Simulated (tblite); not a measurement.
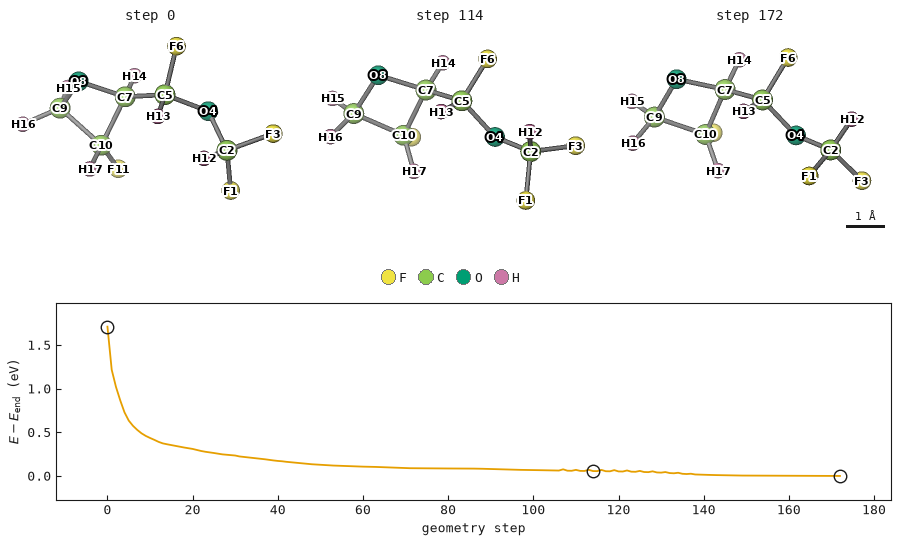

Frames of a relaxation of C5H6F4O2, marked on the history of the run. A ball-and-stick model, seen at a tilt.

Computed with GFN2-xTB geometry optimisation, gas phase (tblite). 

### Describe the path.

The atom that moves furthest after the best rigid fit is F1 (2.27 Å). Largest moves by element: F 2.27 Å, H 1.67 Å, O 0.75 Å, C 0.67 Å. Among the contacts that change: C2–F3 1.409 → 1.331 Å, O4–C5 1.429 → 1.391 Å, C5–C7 1.494 → 1.530 Å, C10–F11 1.386 → 1.361 Å. Bond angles that change, for instance: C7–O8–C9 83.5° → 92.8°, C2–O4–C5 105.9° → 115.2°, F11–C10–H17 116.6° → 107.6°. Groups turn about C2–O4 by about 55°, O4–C5 by about 55°, C7–O8 by about 35°. The energy falls by 1.711 eV in 172 geometry steps. Cost: 1.3 s on 1 thread of Arm Neoverse V1, with other jobs on the host. From step 0 to 114: F1 moves most (1.44 Å), energy −1.655 eV. From step 114 to 172: F atoms move most (0.97 Å), energy −0.056 eV.
